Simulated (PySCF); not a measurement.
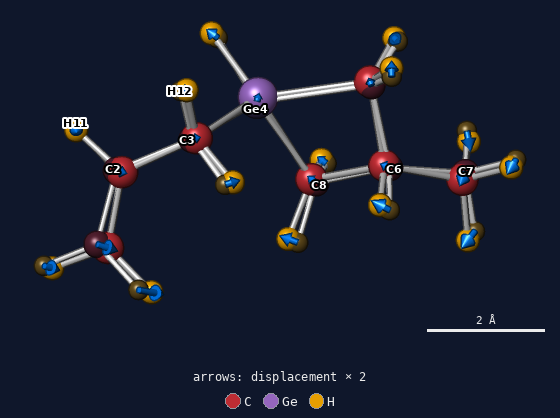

A relaxation of C$_{7}$H$_{14}$Ge. The starting structure is drawn faded, the final one solid; blue arrows show the displacements, magnified 2 times. The two geometries are superimposed by the best rigid fit.

Style: ball-and-stick. Shown at a tilt.

The start comes from GFN2-xTB. Its atoms were then displaced at random by about 0.01 Å.

Theory: PBE0-D3(BJ)/def2-SVP geometry optimisation, gas phase (PySCF). 

> Atoms of which element are displaced furthest, and by how much?

Hydrogen: up to 0.34 Å, against 0.23 Å for carbon.

> What happened in the run?

The largest move after the best rigid fit is that of an H atom, 0.34 Å. Largest moves by element: H 0.34 Å, C 0.23 Å, Ge 0.08 Å. Some distances before and after: C–Ge 2.029 → 1.977 Å, C–Ge 2.007 → 1.970 Å, Ge–H 1.513 → 1.545 Å, C–H 1.061 → 1.093 Å. Among the angles between lasting bonds that change: C–Ge–H 115.9° → 119.7°, C–Ge–C 116.6° → 113.1°, Ge–C–H 113.2° → 109.8°. Over 10 geometry steps the energy falls by 0.201 eV.

Timing: the PBE0-D3(BJ)/def2-SVP geometry optimisation behind this (22 atoms in its input) took 7.5 min (wall time) on one thread of Arm Neoverse N1, with a peak memory of 0.91 GiB. The host was shared with other jobs.
